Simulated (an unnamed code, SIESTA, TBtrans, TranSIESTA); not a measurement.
# Transport through C3 chain between two Re chains (relaxed at zero bias, lead layers held), part 2 of 5

Which level of theory is enough for the transmission of C3 chain between two Re chains (relaxed at zero bias, lead layers held)? The current runs along the third cell vector; the first and last atoms are layers of the leads.

SIESTA 5.4.2, the unnamed code, TranSIESTA 5.4.2 and TBtrans 5.4.2; PBE, numerical atomic orbitals (DZP), PseudoDojo norm-conserving files converted to PSML; other levels are named step by step (the session's first sound run).

So far. Step 2 (Relaxation with the leads held): The path lists 13 of the run's 14 geometries; the energy of the last one is missing from the table. From the first geometry to the last the energy changes by -1.41 eV.

## 3. The same cell by plane waves

This step: PBE, plane waves with PAW; transmission by layers (unnamed code).

Plane waves have no basis tied to the atoms, so this run checks the orbital bases from outside. It uses PAW potentials and a periodic cell whose end atoms stand for the leads. Level: PBE, plane waves with PAW; transmission by layers.

File input.yaml:

```yaml
crystal:
  lattice:
    - [9.0, 0.0, 0.0]
    - [0.0, 9.0, 0.0]
    - [0.0, 0.0, 30.733]
  atoms:
    - { symbol: Re, position: [0.5000000001, 0.5000000001, 0.0366056031] }
    - { symbol: Re, position: [0.5000000001, 0.5000000001, 0.1098168093] }
    - { symbol: Re, position: [0.5000000001, 0.5000000001, 0.1830280155] }
    - { symbol: Re, position: [0.5000000001, 0.5000000001, 0.2562392217] }
    - { symbol: Re, position: [0.5000000002, 0.5, 0.3281132038] }
    - { symbol: Re, position: [0.5, 0.4999999997, 0.3975563183] }
    - { symbol: C, position: [0.5, 0.5000000003, 0.4578615259] }
    - { symbol: C, position: [0.5000000002, 0.4999999999, 0.5000078112] }
    - { symbol: C, position: [0.5000000004, 0.5000000003, 0.5421474868] }
    - { symbol: Re, position: [0.4999999997, 0.5, 0.602458416] }
    - { symbol: Re, position: [0.5000000007, 0.4999999995, 0.6718960633] }
    - { symbol: Re, position: [0.5000000001, 0.5000000001, 0.7437607785] }
    - { symbol: Re, position: [0.5000000001, 0.5000000001, 0.8169719847] }
    - { symbol: Re, position: [0.5000000001, 0.5000000001, 0.8901831909] }
    - { symbol: Re, position: [0.5000000001, 0.5000000001, 0.9633943971] }
kpoints:
  mp_grid: { grid: [1, 1, 3] }
hamiltonian:
  xc: pbe
scf:
  occupations: { method: fermi_dirac, width: 0.05 }
output:
  transmission:
    leads: [[0, 1]]
    e_range: [-2.0, 2.0]
    de: 0.05
    kmesh: [1, 1]
    reduced_basis: true
  write_potential: true
  write_density: true
  volumetric_format: npy
```

The run is started by

```sh
> dft run input.yaml --threads 4 --pin off --max-ram 7168MiB --backend cpu --events-out ev --progress --plain --runs-dir out
```

Numbers of over 12 decimals in the logs are rounded to 6 here.

Log:

```text
Warning: the atoms were moved onto the symmetric positions of the space group found under crystal.symmetry.tolerance 1.0e-5 (fractional; no operation is sought that the atoms, as they stand in a round, miss by more than twice it, and no atom is moved by as much as it), and the run uses the moved positions. Before a round's move an operation carried an atom to 3.13e-4 Å from where it should land, the largest such dist [...]
Engine: dft, aarch64-unknown-linux-gnu
Pseudopotentials: kind: paw
Pseudopotential: Re, paw, valence charge 15, recommended cutoff 420 eV (normal), Re.paw
Pseudopotential: C, paw, valence charge 4, recommended cutoff 420 eV (normal), C.paw
Functional definition: PBE
  parameter kappa = 0.804
  parameter beta = 0.066725
  exchange = pbe_x(kappa = kappa, mu = beta*pi^2/3)
  correlation = pbe_c(beta = beta)
Crystal: 15 atoms, lattice volume = 2489.373 Å³
Basis set: ecut = 420 eV, 48515 PW (Γ)
Bands: 116, of which v1, the nominal top of the filled ones, is band 96 counted from 1 (95 counted from 0)
Symmetry: 16 space group operations
Space group: P4/mmm (ITA 123), of the structure as read, at distance tolerance 1.4e-4 Å
k-points: 2 of 3
Non-local potential: Re, projectors of the file, l = 0: 3, l = 1: 2, l = 2: 2, l = 3: 1
Non-local potential: C, projectors of the file, l = 0: 2, l = 1: 2, l = 2: 1
PAW form: soft (Blöchl's): semilocal exchange-correlation on the pseudo side does not see the compensation charge
PAW one-centre angular grid: Re, 590 points (default); XC on 64 Gauss nodes
PAW one-centre angular grid: C, 110 points (default); XC on 64 Gauss nodes
Initial density: superposition of atomic densities (neutral atoms: chi_scale 0, normalization atom), corrected by the library's trained network
Initial wavefunctions: pseudopotential atomic-orbital guess
Functional: x = pbe(κ = 0.804, μ = 0.219515), c = pbe(β = 0.066725)
SCF iter   1: F=—  HF=-131100.839063 eV  |F-HF|=—  |Δ(HF+E_count)|=         —  Δρ=6.83e-3  dr2=3.47e0  ethr=1.77e-3  ⟨swp⟩=7.5  Hψ=938  notcnv=0
preconditioner: auto → LDOS  [insulator: Δε(μ)=0.197 eV  Ē_g=3.283 eV  σ=0.050 eV  W_gap=0.52  n_scr=260 (ndim 8)  ℏωp=7.2 eV  f_vac=0.736  D(μ)=25.81/eV (n_scr^D=92)  ε∞_Penn≈5.8  β→1.0]
SCF iter   2: F=—  HF=-131102.292418 eV  |F-HF|=—  |Δ(HF+E_count)|=    1.45e0  Δρ=1.71e-2  dr2=2.09e1  ethr=1.77e-3  ⟨swp⟩=3.0  Hψ=417  notcnv=0  recentre
SCF iter   3: F=—  HF=-131100.794709 eV  |F-HF|=—  |Δ(HF+E_count)|=    1.50e0  Δρ=3.94e-3  dr2=1.29e0  ethr=1.77e-3  ⟨swp⟩=3.0  Hψ=379  notcnv=0
SCF iter   4: F=—  HF=-131100.943287 eV  |F-HF|=—  |Δ(HF+E_count)|=   1.49e-1  Δρ=1.04e-3  dr2=5.71e-2  ethr=6.72e-4  ⟨swp⟩=2.0  Hψ=294  notcnv=0
SCF iter   5: F=—  HF=-131100.948579 eV  |F-HF|=—  |Δ(HF+E_count)|=   5.29e-3  Δρ=3.82e-4  dr2=1.53e-2  ethr=2.97e-5  ⟨swp⟩=2.0  Hψ=316  notcnv=0
SCF iter   6: F=—  HF=-131100.948695 eV  |F-HF|=—  |Δ(HF+E_count)|=   1.16e-4  Δρ=2.20e-4  dr2=3.88e-3  ethr=7.96e-6  ⟨swp⟩=1.0  Hψ=232  notcnv=0
SCF iter   7: F=—  HF=-131100.948968 eV  |F-HF|=—  |Δ(HF+E_count)|=   2.72e-4  Δρ=9.32e-5  dr2=1.01e-3  ethr=2.02e-6  ⟨swp⟩=2.0  Hψ=234  notcnv=0
SCF iter   8: F=—  HF=-131100.948963 eV  |F-HF|=—  |Δ(HF+E_count)|=   4.92e-6  Δρ=4.14e-5  dr2=1.04e-4  ethr=5.26e-7  ⟨swp⟩=2.0  Hψ=265  notcnv=0
SCF iter   9: F=—  HF=-131100.948963 eV  |F-HF|=—  |Δ(HF+E_count)|=   3.97e-7  Δρ=1.91e-5  dr2=2.75e-5  ethr=5.39e-8  ⟨swp⟩=2.0  Hψ=310  notcnv=0
SCF iter  10: F=—  HF=-131100.950260 eV  |F-HF|=—  |Δ(HF+E_count)|=   1.30e-3  Δρ=7.17e-6  dr2=2.55e-6  ethr=1.43e-8  ⟨swp⟩=2.0  Hψ=297  notcnv=0
SCF iter  11: F=—  HF=-131100.950261 eV  |F-HF|=—  |Δ(HF+E_count)|=   9.31e-7  Δρ=3.12e-6  dr2=7.50e-7  ethr=1.33e-9  ⟨swp⟩=2.0  Hψ=322  notcnv=0
SCF iter  12: F=-131100.950261 eV  HF=-131100.950261 eV  |F-HF|=5.69e-8  |Δ(HF+E_count)|=   4.62e-8  Δρ=8.73e-7  dr2=6.59e-8  ethr=5.21e-11  ⟨swp⟩=1.5  Hψ=596  notcnv=0
smearing: bands 95 to 96 share 2.344 electrons (they would hold 2.000 with every lower band full and every higher one empty; bands counted from 0; each is filled to between 0.5832 and 0.5894 of a full level; at each k-point the levels lie within 9.4e-4 eV, against a smearing width of 0.0500 eV). The entropy term TS of this state is 0.2090 eV
SCF 1 converged in 12 iterations: F = -131100.950261 eV  dr2 = 6.59e-8
  greatest PAW one-centre occupation: 1.000 electrons in one spin orbital (limit 2), on the Re atom at site 12 (counted from 0), in its partial waves of l = 0
transmission: 39 of 234 steps passed
transmission: 78 of 234 steps passed
[...]
transmission: 234 of 234 steps passed
WARN: The output density's exchange-correlation potential varies sharply where the density is thin. Do not read a vacuum level from v_tot or v_xc, or from such a field of the output density. On a cell that repeats whose density bears no net charge and no dipole along the vacuum's axis use v_es (v_loc + v_h of the components); under efield.dipole_correction with no amplitude use v_es + v_field, which holds any externa [...]
SCF converged after 12 iterations
Free energy (F): -131100.950261 eV
Harris-Foulkes:  -131100.950261 eV  (|F-HF|=5.69e-8)
Internal energy: -131100.741308 eV  (E = F + TS)
E sigma→0 (E₀):  -131100.845785 eV
Entropy (-TS):   -0.208953 eV (-13.930 meV/atom)
Fermi energy:    -2.890571 eV
--- Per-component energies (eV) ---
  E_band       = -5727.513868
  E_kinetic    = 6699.093270
  E_local      = -51200.664090  (includes V_loc(G=0)·N_el)
  E_nonlocal   = 748.945284
  E_hartree    = 21760.790985
  E_xc         = -4919.138102
  E_vxc        = -3730.378699  (∫ρ·V_xc dr)
  E_paw        = -104227.541931  (= ΣΔE_a)
  E_vpaw       = -1766.106422  (= ΣTr[D̂ρ^β])
  E_aug_tail   = -0.000902  (compensation charges beyond the density's cutoff)
  E_ewald      = 37.774176
  E_smearing   = -0.208953  (= −TS)
  E_closure    = -0.000000  (closes the sum)
  Σ components = -131100.950261   (vs F -131100.950261, Δ=0.00e0)
--- Band table (eV) ---
  k-point 0: bands = [... 92 lower, -3.1983, -3.1971, -2.9489, -2.9086, -2.9077, -2.6479, -2.6473, -2.5802, ... 16 higher]
  k-point 1: bands = [... 92 lower, -3.0968, -3.0968, -2.9830, -2.9083, -2.9074, -2.6484, -2.6477, -2.6303, ... 16 higher]
--- Transmission ---
  basis      : 717 plane waves across, 39 finite elements along
  points     : 1, standing for a mesh of 1 x 1
  energies   : 81 from -2.000000 to 2.000000 eV about the Fermi level, 0.050000 eV apart; the leads are filled to 0.000000 eV, and channels, transmission and decay are at 0.000000 eV
  crystal 0  : Re1, at the sites [0, 1], period 2.2500 Å, over 18.00 Å; its Hamiltonian steps by up to 20.6 meV
    offset         : up to 0.0000 Å between an atom of the period and one for which it stands
    channels       : 6.000000e0 a spin
    conductance    : none, the energies end too early or step too widely for 300 K: set another output.transmission.e_range or a lower de, or, where they end at an eighth of basis.ecutwfc, a higher one
  junction   : crystal 0 to crystal 0, 0.70 to 29.18 Å
    transmission   : 2.000976e0 a spin
    error estimate : 3.268449e-4 a spin from the reduction of the transverse basis, at the most 4.802820e-4 at 1.850000 eV
    conductance    : none, the energies end too early or step too widely for 300 K: set another output.transmission.e_range or a lower de, or, where they end at an eighth of basis.ecutwfc, a higher one
```

The job ended after 85 s (4 threads of Arm Neoverse V1, shared host; peak memory 3 GiB; 4.2 min of CPU time).

Numbers from this step:

| Quantity | Value |
| --- | --- |
| free energy | -131100.9503 eV |
| transmission at the Fermi level | 2.001 |

One spin. The transmission by energy, zero at the Fermi level:

| energy (eV) | transmission |
| --- | --- |
| -2.0000 | 1.07 |
| -1.7500 | 1.22 |
| -1.5000 | 1.43 |
| -1.2500 | 1.65 |
| -1.0000 | 1.84 |
| -0.7500 | 1.95 |
| -0.5000 | 2.00 |
| -0.2500 | 2.01 |
| 0.0000 | 2.00 |
| 0.2500 | 1.95 |
| 0.5000 | 1.85 |
| 0.7500 | 1.70 |
| 1.0000 | 1.51 |
| 1.2500 | 1.34 |
| 1.5000 | 1.17 |
| 1.7500 | 0.978 |
| 2.0000 | 0.677 |

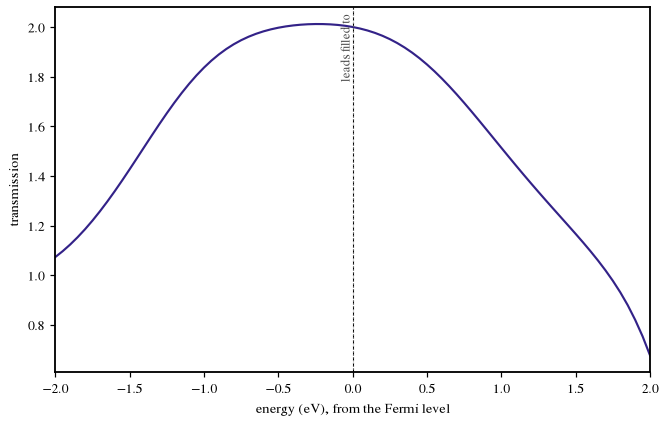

Transmission against energy.

One spin. Table of open channels of the lead by energy, zero at the Fermi level:

| energy (eV) | open channels of the lead |
| --- | --- |
| -2.0000 | 4 |
| -1.7500 | 4 |
| -1.5000 | 4 |
| -1.2500 | 4 |
| -1.0000 | 6 |
| -0.7500 | 6 |
| -0.5000 | 6 |
| -0.2500 | 6 |
| 0.0000 | 6 |
| 0.2500 | 6 |
| 0.5000 | 6 |
| 0.7500 | 6 |
| 1.0000 | 6 |
| 1.2500 | 4 |
| 1.5000 | 4 |
| 1.7500 | 4 |
| 2.0000 | 3 |

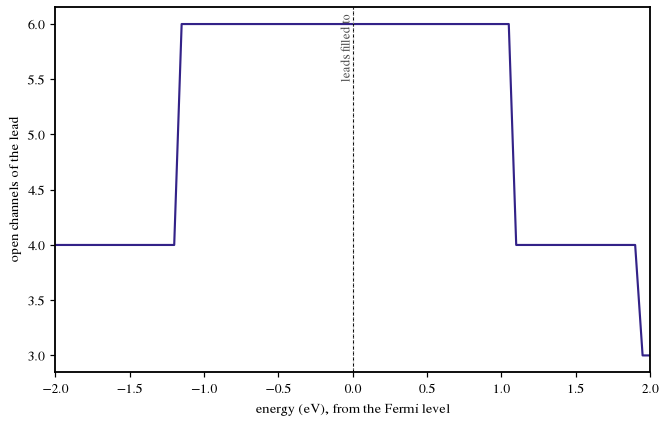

Open channels of the lead, plotted against energy.

The transmission at the Fermi level is 2.00.

At the Fermi level the transmission is 2.00.

## 4. Bulk run of the lead

This step: PBE, numerical atomic orbitals (DZP), PseudoDojo norm-conserving files converted to PSML; periodic bulk run (SIESTA 5.4.2).

System of this step: principal layer of the lead. The cell holds 4 atoms: 4 Re. Cell: a = 9.000 Å, b = 9.000 Å, c = 9.000 Å, α = 90.0°, β = 90.0°, γ = 90.0°. Vacuum lies along a and b. The structure's axis is c.

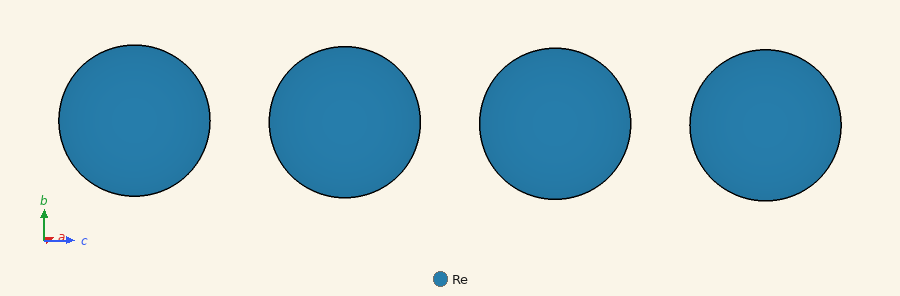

The cell of this step (rhenium blue).

The half-infinite leads enter through self-energies, which come from the Hamiltonian of one bulk principal layer. This run also gives the lead's Fermi level, to which the junction is matched.

File ELEC.fdf:

```
SystemLabel ELEC
NumberOfAtoms 4
NumberOfSpecies 2
%block ChemicalSpeciesLabel
  1 75 Re
  2 6 C
%endblock ChemicalSpeciesLabel
LatticeConstant 1.0 Ang
%block LatticeVectors
  9.000000 0.000000 0.000000
  0.000000 9.000000 0.000000
  0.000000 0.000000 9.000000
%endblock LatticeVectors
AtomicCoordinatesFormat Ang
%block AtomicCoordinatesAndAtomicSpecies
  4.500000 4.500000 1.125000 1
  4.500000 4.500000 3.375000 1
  4.500000 4.500000 5.625000 1
  4.500000 4.500000 7.875000 1
%endblock AtomicCoordinatesAndAtomicSpecies
XC.Functional GGA
XC.Authors PBE
PAO.BasisSize DZP
PAO.EnergyShift 0.01 Ry
PAO.SplitNorm 0.15
Mesh.Cutoff 300 Ry
ElectronicTemperature 300 K
Spin non-polarized
MaxSCFIterations 200
SCF.MustConverge true
SCF.DM.Tolerance 0.0001
SCF.H.Tolerance 0.001 eV
SCF.Mixer.Method Pulay
SCF.Mixer.Weight 0.1
SCF.Mixer.History 10
WriteMullikenPop 1
%block kgrid.MonkhorstPack
  1 0 0 0.0
  0 1 0 0.0
  0 0 34 0.0
%endblock kgrid.MonkhorstPack
Diag.ParallelOverK true
TS.HS.Save true
TS.DE.Save true
```

The run is started by

```sh
> OMP_NUM_THREADS=1 mpirun -n 4 siesta ELEC.fdf > dzp.lead.out
```

Log:

```text
[set-up: chosen lines alone; mixer, timer, moment and ruler lines and repeats of a warning are left out throughout]
                           *  WELCOME TO SIESTA  *
reinit: Reading from file ELEC.fdf
reinit: System Label: ELEC
Semicore shell(s) with  8 electrons included in the valence for Re
%block PAO.Basis                 # Define Basis set
# WARNING: This information might be incomplete!
Re                    5                    # Species label, number of l-shells
 n=5   0   1                         # n, l, Nzeta
   2.694
   1.000
 n=6   0   2                         # n, l, Nzeta
   6.393      4.691
   1.000      1.000
 n=5   1   1                         # n, l, Nzeta
   3.189
   1.000
 n=6   1   1                         # n, l, Nzeta
   6.393
   1.000
 n=5   2   2                         # n, l, Nzeta
   5.328      3.659
   1.000      1.000
C                     2                    # Species label, number of l-shells
 n=2   0   2                         # n, l, Nzeta
   4.484      3.048
   1.000      1.000
 n=2   1   2 P   1                   # n, l, Nzeta, Polarization, NzetaPol
   5.436      3.692
   1.000      1.000
%endblock PAO.Basis
siesta: System type = chain
initatomlists: Number of atoms, orbitals, and projectors:      4    76   128
redata: Spin configuration                          = none
redata: Mesh Cutoff                                 =   300.0000 Ry
redata: Max. number of SCF Iter                     =      200
Total number of electrons:    60.000000
siesta: k-grid: Number of k-points = 18
Attempting to read DM from file... Failed...
InitMesh: MESH = 96 x 96 x 96 = 884736
InitMesh: Mesh cutoff (required, used) =   300.000   314.456 Ry
[...]
iscf     Eharris(eV)        E_KS(eV)     FreeEng(eV)     dDmax    Ef(eV) dHmax(eV)
   scf:    1    -9400.206094    -9412.920390    -9412.936719  0.993569 -1.690473  9.717961
   scf:    2    -9416.734410    -9414.898302    -9414.914727  0.148121 -2.160000  7.557606
   scf:    3    -9419.237173    -9417.865371    -9417.880647  0.448640 -3.801483  0.291082
   scf:    4    -9417.884532    -9417.875277    -9417.891816  0.007029 -3.793775  0.158544
   scf:    5    -9417.876567    -9417.877137    -9417.896188  0.011568 -3.773559  0.067594
   scf:    6    -9417.874592    -9417.875946    -9417.895070  0.003015 -3.760571  0.126838
   scf:    7    -9417.879953    -9417.878869    -9417.896738  0.010319 -3.788438  0.054426
   scf:    8    -9417.878855    -9417.878863    -9417.896781  0.000230 -3.788327  0.051502
   scf:    9    -9417.878626    -9417.878772    -9417.897026  0.001755 -3.783903  0.018045
   scf:   10    -9417.878596    -9417.878688    -9417.897058  0.000700 -3.782051  0.004481
mix: Pulay -- inversion failed, > SVD [rank/size] 5 / 9
   scf:   11    -9417.878642    -9417.878665    -9417.897060  0.000149 -3.781685  0.001724
   scf:   12    -9417.878634    -9417.878650    -9417.897060  0.000093 -3.781469  0.000089
SCF Convergence by DM+H criterion
max |DM_out - DM_in|         :     0.0000929787
max |H_out - H_in|      (eV) :     0.0000887203
SCF cycle converged after 12 iterations
[...]
siesta: E_KS(eV) =            -9417.8786
[...]
Max    0.000000    constrained
[...]
siesta: Final energy (eV):
siesta:  Band Struct. =   -1921.475629
siesta:       Kinetic =    2619.136722
siesta:       Hartree =    6890.192768
siesta:         Edftu =       0.000000
siesta:       Eso     =       0.000000
siesta:    Ext. field =       0.000000
siesta:         Exch. =   -1752.618160
siesta:         Corr. =    -121.146825
siesta:     Bulk bias =       0.000000
siesta:   Exch.-corr. =   -1873.764985
siesta:  Ion-electron =  -16952.736848
siesta:       Ion-ion =    -100.706306
siesta:       Ekinion =       0.000000
siesta: D3 dispersion =       0.000000
siesta:         Total =   -9417.878650
siesta:         Fermi =      -3.781469
[...]
WARNING: BASIS_ENTHALPY and BASIS_HARRIS_ENTHALPY files are deprecated. They will be removed in future releases.
[...]
Mulliken Atomic Populations:
Atom #   charge [q] valence [e]  Species
     1    -0.000001   15.000001  Re
     2     0.000001   14.999999  Re
     3    -0.000001   15.000001  Re
     4     0.000001   14.999999  Re
--------------------
 Total     0.000000
[...]
Job completed
Job completed
```

Numbers from this step:

```
free energy                                    : -9417.8971 eV
Fermi energy                                   : -3.781 eV
orbitals                                       : 76
largest coupling past the next principal layer : 0 eV
```

SIESTA lists orbital radii in bohr. The longest on the lead's atoms, 6.39 bohr, is 3.38 Å, so two such orbitals overlap up to 6.77 Å; the nearest atoms of layers two apart are 11.25 Å apart. The projectors of the pseudopotentials let the Hamiltonian reach a little farther than the overlap.

A principal layer may touch only the next one. The stored Hamiltonian has no element past the next layer.

[end of part 2 of 5]

[Logs are printed without paths, hosts, clocks, repeated set-up lines and the standing remarks that a program may print on its own settings, such as how far it seeks lower states.]

[Hosts, paths, dates, database ids (printed as entryN), source tags and the programs' standing remarks are cut or masked in the printed files.]

[The hand estimate by Mott's formula is printed only where it lies within 25 % of the full integral.]
